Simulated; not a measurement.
# States layer by layer in Sc/Ag(111)

The density of states of Sc/Ag(111), projected onto the atoms of each layer (PBE-D3(BJ), 6 × 6 k-points in the plane). Symbols along the top name the layers, the dashed line is the Fermi level. The brightest or darkest 1 % of values share one colour.

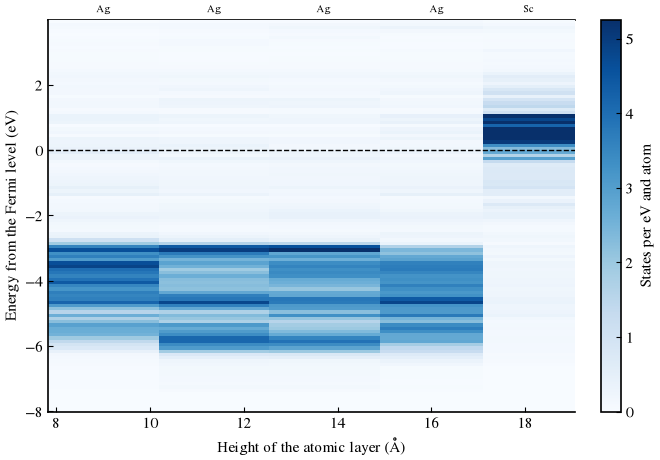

Within 1 eV of the Fermi level the Sc layer at 18.1 Å (one atom a cell, where full layers have four) has the most states, 4.27 per eV and atom, and the Ag layers at 11.4 and 13.7 Å the fewest, 0.19. There is one Sc atom to 29.0 Å² of surface. Sc sits on the upper face alone, in fcc hollows; whether it would rather sit elsewhere isn't told here. The lower face is bare.

Values given without a source come from calculations.

Measured cost: 4.5 min on 4 threads of Arm Neoverse V1, shared host (relaxation of atoms and DOS, PBE-D3(BJ), ScAg16, 17 atoms, k-mesh 6×6×1, cutoff 420 eV).
